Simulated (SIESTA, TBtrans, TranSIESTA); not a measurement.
# 1 layer of Al in Au(111), on the host's in-plane sites: electron transport, first of a series, part 2 of 3

How does the conductance change along a series of junctions, the first being 1 layer of Al in Au(111), on the host's in-plane sites? The current runs along the third cell vector; the first and last atoms are layers of the leads.

SIESTA 5.4.2, TranSIESTA 5.4.2 and TBtrans 5.4.2; PBE, numerical atomic orbitals (DZP), PseudoDojo norm-conserving files converted to PSML; Green functions with half-infinite leads (the session's first sound run).

So far. Step 2 (The electrode): SIESTA lists orbital radii in bohr. The longest on the lead's atoms, 6.13 bohr, is 3.24 Å, so two such orbitals overlap up to 6.49 Å; the nearest atoms of layers two apart are 9.78 Å apart. The projectors of the pseudopotentials let the Hamiltonian reach a little farther than the overlap. Step 3 (Self-consistent junction, 0 V, 15 atoms, case layers 1): The open region is not held to a fixed charge; it ends 0.0011 electron over neutrality, which is small.

### 4. T(E) at 0 V, 15 atoms, case layers 1

This step: PBE, numerical atomic orbitals (DZP), PseudoDojo norm-conserving files converted to PSML; open system by non-equilibrium Green functions (TBtrans 5.4.2).

With the Hamiltonian fixed, the transmission follows on an energy grid along the real axis; no further self-consistency is needed.

Input file TBT.fdf:

```
TS.Voltage 0 eV
%block TBT.k
  18 0 0 0.0
  0 18 0 0.0
  0 0 1 0.0
%endblock TBT.k
%block TBT.Contour.line
  from -1.02 eV to 1.02 eV
  delta 0.04 eV
  method mid-rule
%endblock TBT.Contour.line
TBT.T.Bulk true
TBT.DOS.Gf true
TBT.T.Eig 0
TBT.Elecs.Eta 0.0001 eV
%include DEV.fdf
```

Command:

```console
$ OMP_NUM_THREADS=1 mpirun -n 4 tbtrans TBT.fdf > s0.tbt0.out
```

Output:

```text
[set-up: chosen lines alone; mixer, timer, moment and ruler lines and repeats of a warning are left out throughout]
                           *  WELCOME TO TBtrans  *
reinit: Reading from file TBT.fdf
reinit: System Label: DEV
tbt: Number of transport k-points = 164
tbt: Electronic temperature (reference)             =  300.0000 K
tbt: No applied bias
tbt:           >> Electrodes <<
tbt: >> Left
tbt:   Chemical shift                               =    0.000000 eV
tbt:   Electronic temperature                       =  300.000000 K
tbt:   Electrode self-energy imaginary Eta          =  0.1000E-03 eV
tbt: >> Right
tbt:   Chemical shift                               =    0.000000 eV
tbt:   Electronic temperature                       =  300.000000 K
tbt:   Electrode self-energy imaginary Eta          =  0.1000E-03 eV
ts:              >> TBtrans contour <<
 Left principal cell is perfect!
 Right principal cell is perfect!
Region (9): [A]-device
  [ 4 -- 12 ]
  [ 1 -- 3 ]
  [ 4 -- 5 ]
  [ 13 -- 15 ]
  [ 11 -- 12 ]
Region (5): [TRI] device region
tbt: [memory] sum of electrode and sparse: 4.102 MB
tbt: Estimated file size of DEV.TBT.nc: 9.008 MB
[...]
Currents (ensure entire Fermi function window):
Left -> Right, V [V] / I [A]:  0.00000     V /  0.00000     A
Left -> Right, V [V] / P [W]:  0.00000     V /  0.00000     W
```

It took 54 s on 4 MPI ranks of Arm Neoverse V1, shared host; peak memory 0.19 GiB.

Numbers from this step:

| Quantity | Value |
| --- | --- |
| transmission at the Fermi level | 0.7088 |
| open channels of the lead | 0.8053 |
| conductance | 0.7086 G₀ |
| conductance per area | 7.29e14 S/m² |

One spin. Transmission against energy, zero at the Fermi level:

```csv
energy (eV),transmission
-1.000,0.594
-0.800,0.594
-0.600,0.580
-0.400,0.592
-0.200,0.708
-0.080,0.710
0.000,0.709
0.200,0.704
0.400,0.692
0.600,0.716
0.800,0.742
1.000,0.737
```

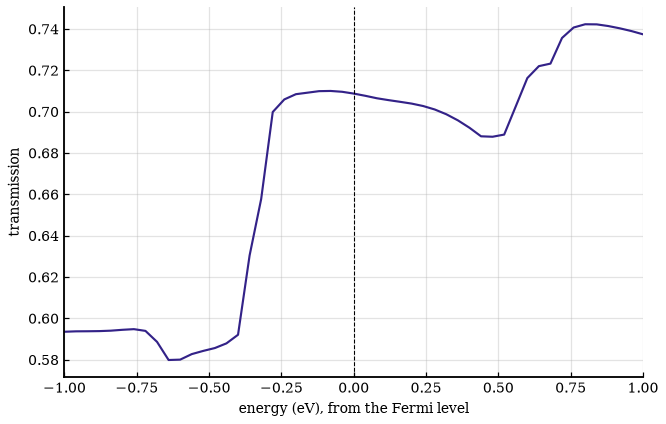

Transmission against energy.

At the mean Fermi level; k in fractions of b1, b2. Transmission by k, the first 40 of 164 rows:

```csv
k1,k2,weight,t
-0.4444,6.24e-17,0.006173,0.7674
-0.3889,-1.18e-17,0.006173,0.8483
-0.3333,4.86e-17,0.006173,0.8803
-0.2778,3.11e-17,0.006173,0.9277
-0.2222,3.12e-17,0.006173,0.9313
-0.1667,2.43e-17,0.006173,0.8729
-0.1111,1.56e-17,0.006173,0.6375
-0.05556,7.80e-18,0.006173,1.87e-9
0,0,0.003086,9.02e-11
0.5,-2.33e-17,0.003086,0.9754
-0.4444,0.05556,0.006173,0.9424
-0.3889,0.05556,0.006173,0.9841
-0.3333,0.05556,0.006173,0.8578
-0.2778,0.05556,0.006173,0.9107
-0.2222,0.05556,0.006173,0.9371
-0.1667,0.05556,0.006173,0.92
-0.1111,0.05556,0.006173,0.8233
-0.05556,0.05556,0.006173,0.4979
0,0.05556,0.006173,1.87e-9
0.05556,0.05556,0.006173,1.87e-9
0.1111,0.05556,0.006173,0.4979
0.1667,0.05556,0.006173,0.8233
0.2222,0.05556,0.006173,0.92
0.2778,0.05556,0.006173,0.9371
0.3333,0.05556,0.006173,0.9108
0.3889,0.05556,0.006173,0.8578
0.4444,0.05556,0.006173,0.984
0.5,0.05556,0.006173,0.9423
-0.4444,0.1111,0.006173,1.75e-12
-0.3889,0.1111,0.006173,0.6904
-0.3333,0.1111,0.006173,0.9191
-0.2778,0.1111,0.006173,0.8945
-0.2222,0.1111,0.006173,0.93
-0.1667,0.1111,0.006173,0.9409
-0.1111,0.1111,0.006173,0.9142
-0.05556,0.1111,0.006173,0.8233
0,0.1111,0.006173,0.6375
0.05556,0.1111,0.006173,0.4979
0.1111,0.1111,0.006173,0.6375
0.1667,0.1111,0.006173,0.8233
```

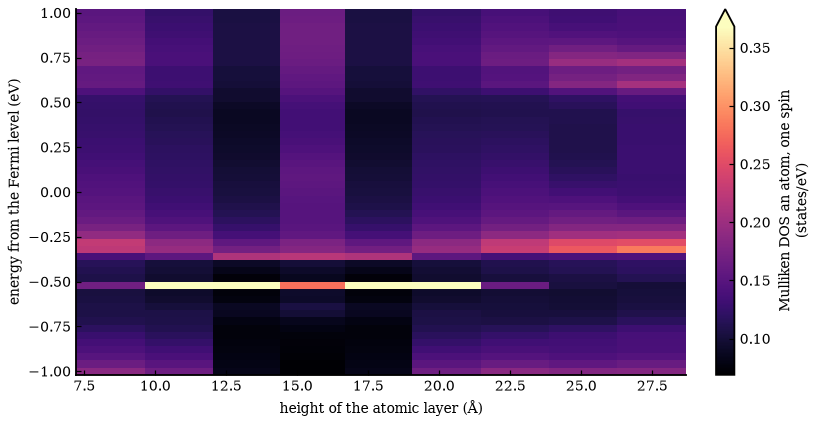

Mulliken DOS an atom, one spin over height of the atomic layer and energy from the Fermi level.

One spin. The open channels of the lead by energy, zero at the Fermi level:

```csv
energy (eV),open channels of the lead
-1.000,0.669
-0.880,0.670
-0.760,0.670
-0.640,0.670
-0.520,0.676
-0.400,0.713
-0.280,0.824
-0.160,0.824
-0.040,0.805
0.000,0.805
0.040,0.805
0.160,0.805
0.280,0.805
0.400,0.805
0.520,0.805
0.640,0.861
0.760,0.879
0.880,0.879
1.000,0.879
```

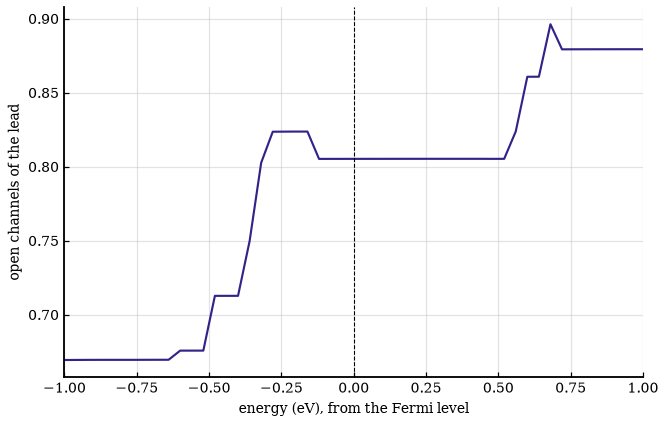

Open channels of the lead, plotted against energy.

One spin; device region. The density of states, device by energy, zero at the Fermi level; read off at these points:

```csv
energy (eV),"density of states, device (states/eV)"
-1.000,1.30
-0.840,1.02
-0.680,0.906
-0.520,2.57
-0.400,0.942
-0.320,1.91
-0.240,1.55
-0.080,1.22
0.000,1.16
0.080,1.13
0.240,1.05
0.400,1.01
0.520,1.05
0.680,1.26
0.720,1.39
0.840,1.27
1.000,1.18
```

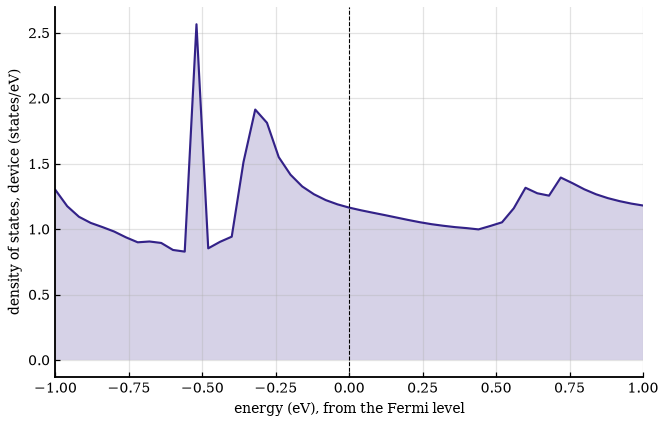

Density of states, device against energy.

The conductance is 0.709 G0. By hand: With G0 = 2e²/h = 77.48 µS, G = 0.709 × 77.48 µS = 54.9 µS, a resistance of 18.2 kΩ a cell. Per area that is a resistance of 0.00137 Ω µm², or 0.165 fΩ m² once the contact resistance of the lead's 0.8054 channels (thermal mean) is taken off.

### 5. Self-consistent junction, 0 V, 15 atoms, case layers 2

This step: PBE, numerical atomic orbitals (DZP), PseudoDojo norm-conserving files converted to PSML; open system by non-equilibrium Green functions (TranSIESTA 5.4.2).

System of this step: 2 layers of Al in Au(111), on the host's in-plane sites. The cell holds 15 atoms: 13 Au and 2 Al. Its edges and angles: a = 2.949 Å, b = 2.949 Å, c = 35.677 Å, α = 90.0°, β = 90.0°, γ = 60.0°. Regions: left electrode layer, 3 atoms (3 Au); scattering region, 9 atoms (7 Au and 2 Al); right electrode layer, 3 atoms (3 Au). The structure's axis is c.

Changed here: layers 2.

Input file DEV.fdf:

```
SystemLabel DEV
NumberOfAtoms 15
NumberOfSpecies 2
%block ChemicalSpeciesLabel
  1 79 Au
  2 13 Al
%endblock ChemicalSpeciesLabel
LatticeConstant 1.0 Ang
%block LatticeVectors
  2.948635 0.000000 0.000000
  1.474318 2.553593 0.000000
  0.000000 0.000000 35.676819
%endblock LatticeVectors
AtomicCoordinatesFormat Ang
%block AtomicCoordinatesAndAtomicSpecies
  0.000000 0.000000 1.203775 1
  1.474318 0.851198 3.611326 1
  2.948635 1.702395 6.018877 1
  0.000000 0.000000 8.426427 1
  1.474318 0.851198 10.833978 1
  2.948635 1.702395 13.241528 1
  0.000000 0.000000 15.539969 2
  1.474318 0.851198 17.729300 2
  2.948635 1.702395 20.027740 1
  0.000000 0.000000 22.435291 1
  1.474318 0.851198 24.842842 1
  2.948635 1.702395 27.250392 1
  0.000000 0.000000 29.657943 1
  1.474318 0.851198 32.065493 1
  2.948635 1.702395 34.473044 1
%endblock AtomicCoordinatesAndAtomicSpecies
XC.Functional GGA
XC.Authors PBE
PAO.BasisSize DZP
PAO.EnergyShift 0.01 Ry
PAO.SplitNorm 0.15
Mesh.Cutoff 300 Ry
ElectronicTemperature 300 K
Spin non-polarized
MaxSCFIterations 200
SCF.MustConverge true
SCF.DM.Tolerance 0.002
SCF.H.Tolerance 0.03 eV
TS.SCF.DM.Tolerance 0.0001
TS.SCF.H.Tolerance 2.205e-04 Ry
SCF.Mixer.Method Pulay
SCF.Mixer.Weight 0.05
SCF.Mixer.History 10
WriteMullikenPop 1
%block kgrid.MonkhorstPack
  10 0 0 0.0
  0 10 0 0.0
  0 0 2 0.0
%endblock kgrid.MonkhorstPack
%block TS.Elecs
  Left
  Right
%endblock TS.Elecs
%block TS.Elec.Left
  HS ELEC.TSHS
  DM-init bulk
  chemical-potential Left
  semi-inf-direction -A3
  electrode-position 1
  bulk true
  Eta 0.0001 eV
  Out-of-core true
  tbt.Out-of-core false
%endblock TS.Elec.Left
%block TS.Elec.Right
  HS ELEC.TSHS
  DM-init bulk
  chemical-potential Right
  semi-inf-direction +A3
  electrode-position end -1
  bulk true
  Eta 0.0001 eV
  Out-of-core true
  tbt.Out-of-core false
%endblock TS.Elec.Right
%block TS.ChemPots
  Left
  Right
%endblock TS.ChemPots
%block TS.ChemPot.Left
  mu V/2
  contour.eq
    begin
      C-Left
      T-Left
    end
%endblock TS.ChemPot.Left
%block TS.Contour.C-Left
  part circle
  from -130.0 eV + V/2 to -10 kT + V/2
  points 40
  method g-legendre
%endblock TS.Contour.C-Left
%block TS.Contour.T-Left
  part tail
  from prev to inf
  points 10
  method g-fermi
%endblock TS.Contour.T-Left
%block TS.ChemPot.Right
  mu -V/2
  contour.eq
    begin
      C-Right
      T-Right
    end
%endblock TS.ChemPot.Right
%block TS.Contour.C-Right
  part circle
  from -130.0 eV - V/2 to -10 kT - V/2
  points 40
  method g-legendre
%endblock TS.Contour.C-Right
%block TS.Contour.T-Right
  part tail
  from prev to inf
  points 10
  method g-fermi
%endblock TS.Contour.T-Right
TS.Elecs.Neglect.Principal true
TS.Contours.Eq.Pole 2.5 eV
%block TS.Contours.nEq
  neq
%endblock TS.Contours.nEq
%block TS.Contour.nEq.neq
  part line
  from -|V|/2 - 5 kT to |V|/2 + 5 kT
  delta 0.02 eV
  method mid-rule
%endblock TS.Contour.nEq.neq
Diag.ParallelOverK true
SaveElectrostaticPotential true
DM.UseSaveDM true
SolutionMethod transiesta
TS.Voltage 0 eV
TS.SCF.dQ.Converge false
TS.Contours.nEq.Eta 0.005 eV
```

Command:

```console
$ OMP_NUM_THREADS=1 mpirun -n 4 siesta DEV.fdf > s1.scf0.out
```

Output:

```text
[...]
initatomlists: Number of atoms, orbitals, and projectors:     15   273   361
siesta: k-grid: Number of k-points = 116
ts: Voltage                                         =    0.0000 Volts
Attempting to read DM, EDM from TSDE file... Failed...
Attempting to read DM from file... Failed...
InitMesh: MESH = 30 x 30 x 384 = 345600
[...]
iscf     Eharris(eV)        E_KS(eV)     FreeEng(eV)     dDmax    Ef(eV) dHmax(eV)
[...]
ts-scf:    9   -59865.498783   -59865.500905   -59865.500905  0.000527 -2.857483  0.007698
[...]
ts-scf:   11   -59865.496101   -59865.500385   -59865.500385  0.000153 -2.857483  0.026502
ts-q:   138.577    56.579     0.423    56.579     0.423  0.166E-02
ts-scf:   12   -59865.506605   -59865.503182   -59865.503182  0.000072 -2.857483  0.001553
[...]
SCF Convergence by DM+H criterion
max |DM_out - DM_in|         :     0.0000720766
max |H_out - H_in|      (eV) :     0.0015526033
     Q(TS) - Q(dev)          :     0.0016644119
SCF cycle converged after 12 iterations
Total charge                  [Q]  :    253.00166
Excess charge                [dQ]  :  1.66441E-03
siesta:         Total =  -52535.874414
siesta:         Fermi =      -2.857483
Job completed
```

The job ended after 2 min (4 MPI ranks; peak memory 0.94 GiB).

The open region is not held to a fixed charge; it ends 0.0017 electron over neutrality, which is small.

### 6. Transmission at zero bias, 15 atoms, case layers 2

This step: PBE, numerical atomic orbitals (DZP), PseudoDojo norm-conserving files converted to PSML; open system by non-equilibrium Green functions (TBtrans 5.4.2).

TBT.fdf is that of step 4.

Command:

```console
$ OMP_NUM_THREADS=1 mpirun -n 4 tbtrans TBT.fdf > s1.tbt0.out
```

Output:

```text
[set-up: chosen lines alone; mixer, timer, moment and ruler lines and repeats of a warning are left out throughout]
                           *  WELCOME TO TBtrans  *
reinit: Reading from file TBT.fdf
reinit: System Label: DEV
tbt: Number of transport k-points = 164
tbt: Electronic temperature (reference)             =  300.0000 K
tbt: No applied bias
tbt:           >> Electrodes <<
tbt: >> Left
tbt:   Chemical shift                               =    0.000000 eV
tbt:   Electronic temperature                       =  300.000000 K
[...]
tbt:   Electronic temperature                       =  300.000000 K
tbt:   Electrode self-energy imaginary Eta          =  0.1000E-03 eV
ts:              >> TBtrans contour <<
 Left principal cell is perfect!
 Right principal cell is perfect!
Region (9): [A]-device
  [ 4 -- 12 ]
  [ 1 -- 3 ]
  [ 4 -- 5 ]
  [ 13 -- 15 ]
  [ 11 -- 12 ]
Region (4): [TRI] device region
tbt: [memory] sum of electrode and sparse: 4.464 MB
tbt: Estimated file size of DEV.TBT.nc: 8.817 MB
[...]
Currents (ensure entire Fermi function window):
Left -> Right, V [V] / I [A]:  0.00000     V /  0.00000     A
Left -> Right, V [V] / P [W]:  0.00000     V /  0.00000     W
```

It took 57 s on 4 MPI ranks; peak memory 0.18 GiB.

One spin. The transmission by energy, zero at the Fermi level:

```csv
energy (eV),transmission
-1.000,0.562
-0.840,0.567
-0.680,0.573
-0.520,0.585
-0.400,0.601
-0.240,0.702
-0.120,0.706
-0.080,0.705
0.000,0.705
0.080,0.704
0.240,0.698
0.400,0.691
0.520,0.687
0.680,0.716
0.760,0.722
0.840,0.721
1.000,0.711
```

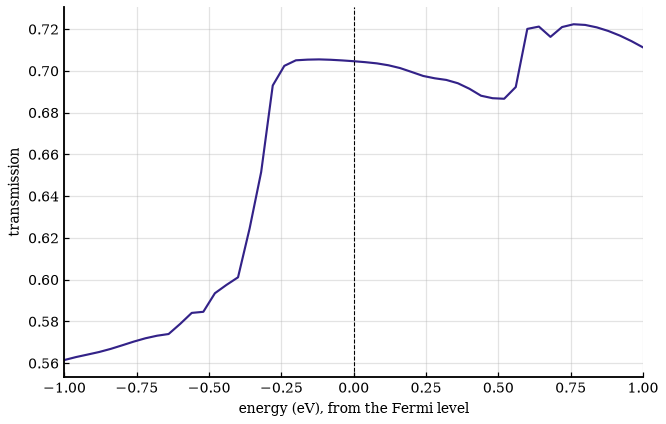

Transmission, plotted against energy.

The conductance is 0.705 G0, 0.57 % under that of the case layers 1. Per area that is a resistance of 0.00138 Ω µm², or 0.173 fΩ m² once the contact resistance of the lead's 0.8054 channels (thermal mean) is taken off.

### 7. The junction at zero bias, 15 atoms, case layers 3

This step: PBE, numerical atomic orbitals (DZP), PseudoDojo norm-conserving files converted to PSML; open system by non-equilibrium Green functions (TranSIESTA 5.4.2).

System of this step: 3 layers of Al in Au(111), on the host's in-plane sites. The cell holds 15 atoms: 12 Au and 3 Al. Its edges and angles: a = 2.949 Å, b = 2.949 Å, c = 35.459 Å, α = 90.0°, β = 90.0°, γ = 60.0°. Regions: left electrode layer, 3 atoms (3 Au); scattering region, 9 atoms (6 Au and 3 Al); right electrode layer, 3 atoms (3 Au). The structure's axis is c.

Changed here: layers 3.

DEV.fdf: that of step 5 with these lines changed.

```diff
@@ -11,3 +11,3 @@
   1.474318 2.553593 0.000000
-  0.000000 0.000000 35.676819
+  0.000000 0.000000 35.458599
 %endblock LatticeVectors
@@ -23,9 +23,9 @@
   1.474318 0.851198 17.729300 2
-  2.948635 1.702395 20.027740 1
-  0.000000 0.000000 22.435291 1
-  1.474318 0.851198 24.842842 1
-  2.948635 1.702395 27.250392 1
-  0.000000 0.000000 29.657943 1
-  1.474318 0.851198 32.065493 1
-  2.948635 1.702395 34.473044 1
+  2.948635 1.702395 19.918630 2
+  0.000000 0.000000 22.217071 1
+  1.474318 0.851198 24.624622 1
+  2.948635 1.702395 27.032172 1
+  0.000000 0.000000 29.439723 1
+  1.474318 0.851198 31.847274 1
+  2.948635 1.702395 34.254824 1
 %endblock AtomicCoordinatesAndAtomicSpecies
```

Command:

```console
$ OMP_NUM_THREADS=1 mpirun -n 4 siesta DEV.fdf > s2.scf0.out
```

Output:

```text
[...]
initatomlists: Number of atoms, orbitals, and projectors:     15   267   354
siesta: k-grid: Number of k-points = 116
ts: Voltage                                         =    0.0000 Volts
Attempting to read DM, EDM from TSDE file... Failed...
Attempting to read DM from file... Failed...
InitMesh: MESH = 30 x 30 x 384 = 345600
[...]
iscf     Eharris(eV)        E_KS(eV)     FreeEng(eV)     dDmax    Ef(eV) dHmax(eV)
[...]
ts-scf:   10   -55896.916111   -55896.913291   -55896.913291  0.000259 -2.857631  0.005667
[...]
ts-scf:   12   -55896.914945   -55896.911533   -55896.911533  0.000217 -2.857631  0.005613
ts-q:   122.575    56.579     0.424    56.579     0.424  0.195E-02
ts-scf:   13   -55896.912248   -55896.911845   -55896.911845  0.000030 -2.857631  0.000332
[...]
SCF Convergence by DM+H criterion
max |DM_out - DM_in|         :     0.0000300283
max |H_out - H_in|      (eV) :     0.0003320375
     Q(TS) - Q(dev)          :     0.0019526007
SCF cycle converged after 13 iterations
Total charge                  [Q]  :    237.00195
Excess charge                [dQ]  :  1.95260E-03
siesta:         Total =  -48567.283076
siesta:         Fermi =      -2.857631
Job completed
```

It took 2.4 min on 4 MPI ranks; peak memory 0.96 GiB.

The open region is not held to a fixed charge; it ends 0.0019 electron over neutrality, which is small.

### 8. T(E) at 0 V, 15 atoms, case layers 3

This step: PBE, numerical atomic orbitals (DZP), PseudoDojo norm-conserving files converted to PSML; open system by non-equilibrium Green functions (TBtrans 5.4.2).

TBT.fdf is that of step 6.

Command:

```console
$ OMP_NUM_THREADS=1 mpirun -n 4 tbtrans TBT.fdf > s2.tbt0.out
```

Output:

```text
[set-up: chosen lines alone; mixer, timer, moment and ruler lines and repeats of a warning are left out throughout]
                           *  WELCOME TO TBtrans  *
reinit: Reading from file TBT.fdf
reinit: System Label: DEV
tbt: Number of transport k-points = 164
tbt: Electronic temperature (reference)             =  300.0000 K
tbt: No applied bias
tbt:           >> Electrodes <<
tbt: >> Left
tbt:   Chemical shift                               =    0.000000 eV
tbt:   Electronic temperature                       =  300.000000 K
[...]
tbt:   Electronic temperature                       =  300.000000 K
tbt:   Electrode self-energy imaginary Eta          =  0.1000E-03 eV
ts:              >> TBtrans contour <<
 Left principal cell is perfect!
 Right principal cell is perfect!
Region (9): [A]-device
  [ 4 -- 12 ]
  [ 1 -- 3 ]
  [ 4 -- 5 ]
  [ 13 -- 15 ]
  [ 11 -- 12 ]
Region (5): [TRI] device region
tbt: [memory] sum of electrode and sparse: 4.834 MB
tbt: Estimated file size of DEV.TBT.nc: 8.625 MB
[...]
Currents (ensure entire Fermi function window):
Left -> Right, V [V] / I [A]:  0.00000     V /  0.00000     A
Left -> Right, V [V] / P [W]:  0.00000     V /  0.00000     W
```

Wall time 56 s (4 MPI ranks); peak memory 0.23 GiB.

One spin. The transmission by energy, zero at the Fermi level:

```csv
energy (eV),transmission
-1.000,0.547
-0.920,0.554
-0.800,0.566
-0.720,0.572
-0.600,0.584
-0.520,0.587
-0.400,0.601
-0.320,0.625
-0.200,0.698
-0.120,0.713
0.000,0.722
0.120,0.729
0.200,0.733
0.320,0.734
0.400,0.731
0.480,0.729
0.600,0.746
0.720,0.785
0.800,0.750
0.880,0.748
1.000,0.722
```

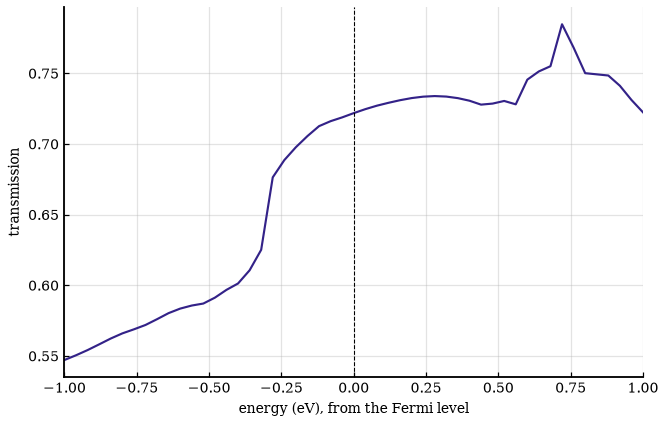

Transmission, plotted against energy.

The conductance is 0.722 G0, 1.9 % over that of the case layers 1. By hand: Mott's formula S = −(π²k²T/3e) d ln T/dE has the factor 7.33 µV/K × eV at 300 K; T(−0.05 eV) = 0.7182 and T(+0.05 eV) = 0.7253 give a slope of 0.0985 per eV and S ≈ -0.722 µV/K, against -0.727 from the full integral. Per area that is a resistance of 0.00135 Ω µm², or 0.140 fΩ m² once the contact resistance of the lead's 0.8054 channels (thermal mean) is taken off.

[end of part 2 of 3]

[Logs are printed without paths, hosts, clocks, repeated set-up lines and the standing remarks that a program may print on its own settings, such as how far it seeks lower states.]

[Hosts, paths, dates, database ids (printed as entryN), source tags and the programs' standing remarks are cut or masked in the printed files.]

[The hand estimate by Mott's formula is printed only where it lies within 25 % of the full integral.]
